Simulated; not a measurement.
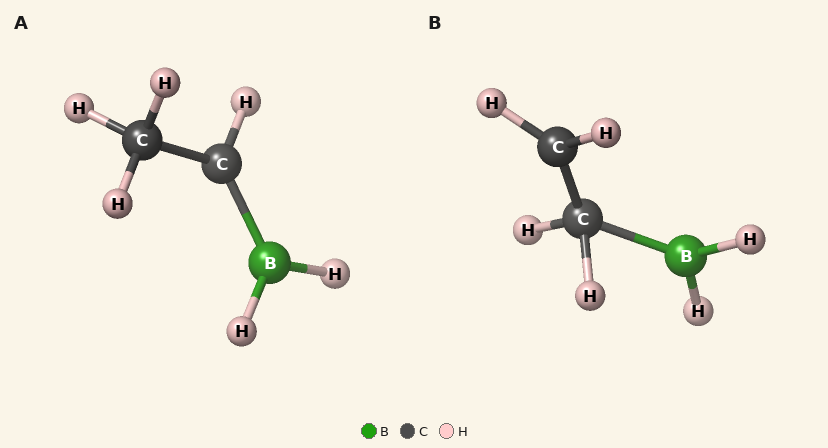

2 stationary structures of one formula. Charge 0, doublet. Geometries: PBE-D4/def2-SVP. Electronic energies: PBE-D4/def2-SVP, without zero-point energy. No frequency run is at hand to confirm each as a minimum. Each is one conformer, not always the lowest.

Which is lowest in energy, and by how much?

Answer. A is lowest; B lies 57.4 kJ/mol above it.

Of two timed runs behind this (inputs of 9 atoms), the shorter took 17 s of wall time and the longer 22 s, on 2 threads of Arm Neoverse V1. The hosts were shared, and the program was a development build.
